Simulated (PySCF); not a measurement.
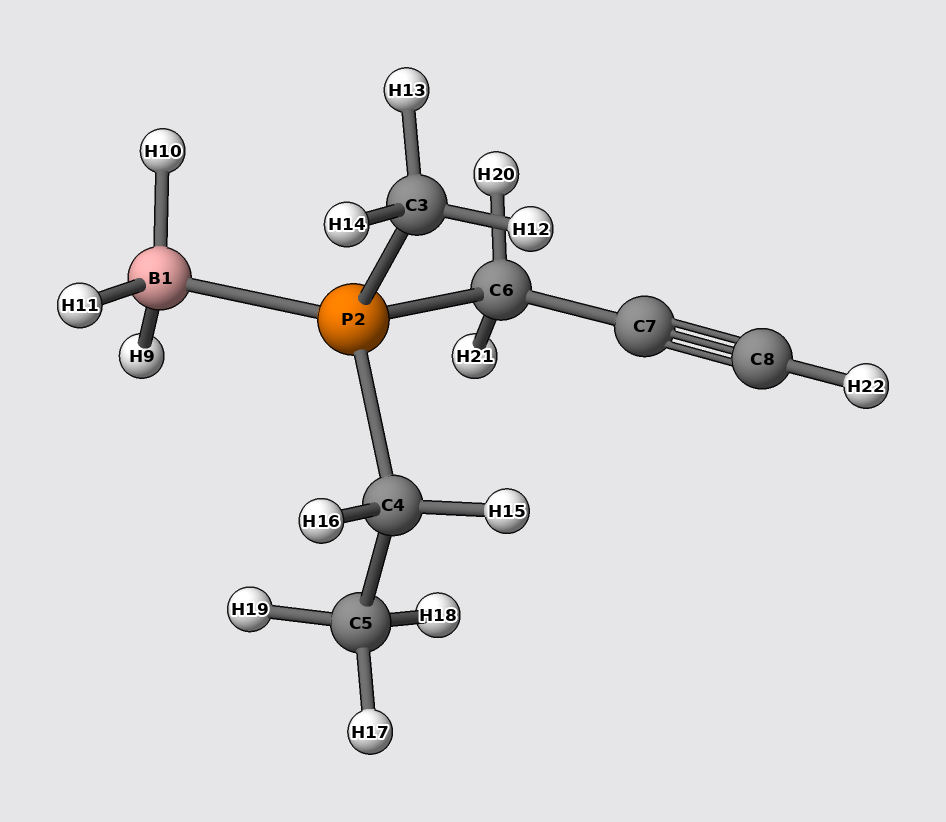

The questions are on Hirshfeld charges. The geometry was computed by an optimisation with GFN2-xTB. No frequency run is at hand to confirm it as a minimum. Method: PBE0/pcSseg-1, gas phase (PySCF 2.14.0).

> Which atom carries the highest charge (most positive or least negative)?

P2 (0.39 e).

> And the lowest?

B1 (−0.17 e).

List the Hirshfeld charges.

| atom | value (e) |
| --- | --- |
| B1 | −0.17 |
| P2 | 0.39 |
| C3 | −0.15 |
| C4 | −0.10 |
| C5 | −0.11 |
| C6 | −0.08 |
| C7 | −0.03 |
| C8 | −0.11 |
| H9 | −0.08 |
| H10 | −0.08 |
| H11 | −0.08 |
| H12 | 0.04 |
| H13 | 0.06 |
| H14 | 0.06 |
| H15 | 0.04 |
| H16 | 0.05 |
| H17 | 0.05 |
| H18 | 0.04 |
| H19 | 0.05 |
| H20 | 0.07 |
| H21 | 0.07 |
| H22 | 0.09 |

The geometry is semi-empirical. Around B, P such bond lengths and angles can be off by a tenth of an ångström or more and by several degrees, and values that hang on the shape move with them.

The PBE0/pcSseg-1 NMR shielding run behind this (22 atoms in its input) needed 2 min of wall time on one thread (processor not recorded).
